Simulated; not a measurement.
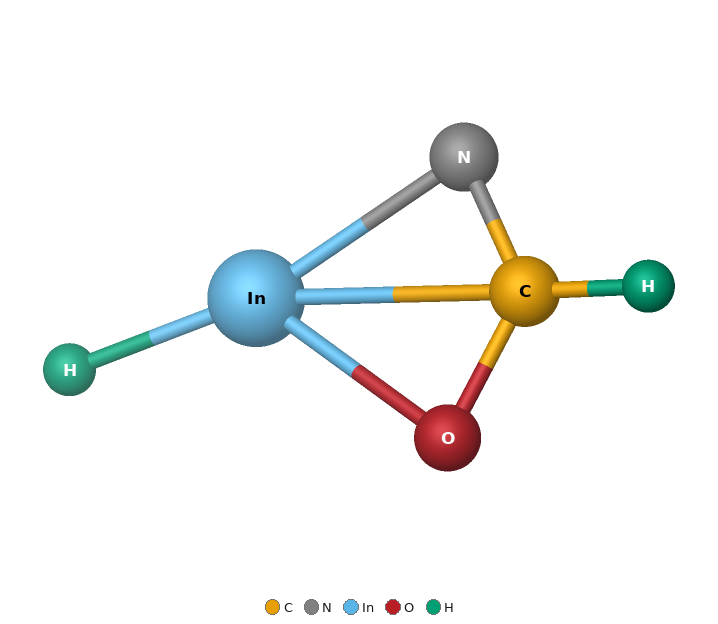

The picture shows the input geometry.

Input file:

```yaml
crystal:
  periodic: [false, false, false]
  atoms:
    - {symbol: C, position_ang: [0.175898, -0.353485, -1.013387]}
    - {symbol: N, position_ang: [0.011107, 0.924610, -0.893688]}
    - {symbol: In, position_ang: [-0.222693, 0.626472, 1.127682]}
    - {symbol: O, position_ang: [0.141164, -1.196816, -0.010782]}
    - {symbol: H, position_ang: [0.358179, -0.788843, -2.005168]}
    - {symbol: H, position_ang: [-0.463645, 0.788052, 2.795343]}
basis:
  gaussian: {orbitals: def2-SVP}
hamiltonian: {xc: {name: BLYP}, dispersion: d3bj}
md: {timestep: 2 fs, n_steps: 30, ensemble: nve, temperature: 500, initial_velocities: maxwell_boltzmann, seed: 280}
```

Command:

```sh
dft run in.yaml --threads 2 --pin off --events-out ev --progress --plain --max-ram 4352MiB
```

Output (its end):

```
mean field -9773.26834024 eV, -359.1609869446 hartree, gradient 2.7e-5 eV, S^2 0.000000; 1 other end points of the search recorded, 0 dependent functions left out
the calculation of the forces begins
reference -9773.26865706 eV, -359.1609985875 hartree; 22, 22 occupied and 56, 56 virtual orbitals, 905 factors
md step    30: t =    60.00 fs  T =   342.4 K  F+E_penalty+E_count = -9773.49879555 eV  E_kin = 0.177052 eV  conserved = -9773.32174375 eV  (31 SCF iters, 3 dispersion substeps)
Total energy: -9773.49911237 eV, -359.1694676640 hartree
Atom 0 at     0.196989    -0.398593    -1.004866 Å, force    -0.007646     1.246039    -4.154387 eV/Å
Atom 1 at     0.017052     0.911357    -0.999103 Å, force    -0.039877    -0.145808     1.515131 eV/Å
Atom 2 at    -0.228724     0.645747     1.156040 Å, force     0.008804     0.335402    -0.385096 eV/Å
Atom 3 at     0.162804    -1.289802    -0.126549 Å, force    -0.024686    -1.170800     2.048040 eV/Å
Atom 4 at     0.341246    -0.711533    -2.103258 Å, force     0.119532    -0.272665     0.573600 eV/Å
Atom 5 at    -0.437142     0.712762     2.864038 Å, force    -0.056127     0.007833     0.402714 eV/Å
Dipole moment:    -0.109101     0.214229     0.633016 e Å
```

The calculation finished and met its thresholds.

Cost: the calculation behind this (6 atoms in its input) took 40 s of wall time on 2 threads of Arm Neoverse V1. The host was shared, and the program was a development build.
